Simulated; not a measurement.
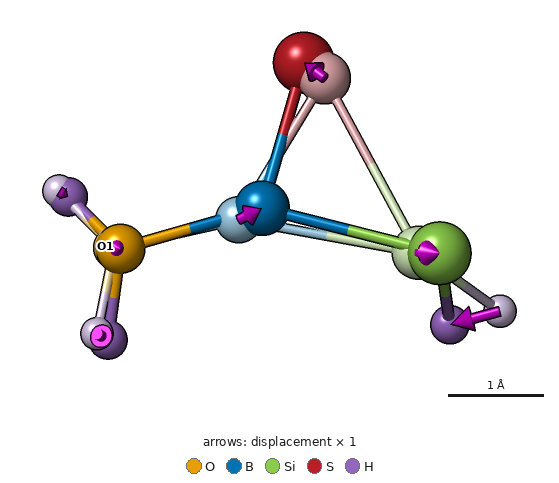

This is a relaxation of BSiH$_{3}$SO. The starting structure is drawn faded, the final one solid; purple arrows show the displacements, at their true length. The two geometries are superimposed by the best rigid fit.

A ball-and-stick model, seen face on.

It is one of the separated reactants of a reaction.

These are results of RKS PBE-D4/def2-SVP, not measurements.

Input
```yaml
crystal:
  periodic: [false, false, false]
  atoms:
    - {symbol: O, position_ang: [-1.054660, 1.489149, -0.998588]}
    - {symbol: B, position_ang: [-0.525122, 0.364257, -0.493162]}
    - {symbol: Si, position_ang: [0.659455, -0.688442, 0.621763]}
    - {symbol: S, position_ang: [-0.854718, -1.370296, -0.781429]}
    - {symbol: H, position_ang: [-0.661155, 2.288423, -0.640609]}
    - {symbol: H, position_ang: [0.386298, -1.031907, 2.038881]}
    - {symbol: H, position_ang: [-1.918411, 1.401965, -1.431294]}
basis:
  gaussian: {orbitals: def2-SVP}
hamiltonian: {xc: pbe, dispersion: d4}
relax: {f_tol: 0.03, max_steps: 250}
```

Launched with:
```bash
dft run in.yaml --threads 2 --pin off --events-out ev --progress --plain --max-ram 4352MiB
```

What happened in the run?

Over 9 geometry steps the energy falls by 153.6 kJ/mol. Largest force component: 5.2 eV/Å at the start, 0.015 eV/Å at the end. The atom that moves furthest after the best rigid fit is H6 (0.55 Å). Largest moves by element: H 0.55 Å, Si 0.35 Å, S 0.31 Å, B 0.29 Å, O 0.14 Å. Among the contacts that change: Si3–S4 2.174 → 2.670 Å, O1–B2 1.342 → 1.552 Å, Si3–H6 1.484 → 1.557 Å, B2–S4 1.789 → 1.719 Å. Bond angles that change, for instance: B2–Si3–H6 124.3° → 90.6°, Si3–B2–S4 71.3° → 92.6°, H5–O1–H7 127.3° → 111.0°. The run took 15 s on 2 threads of Arm Neoverse V2, on a shared host.
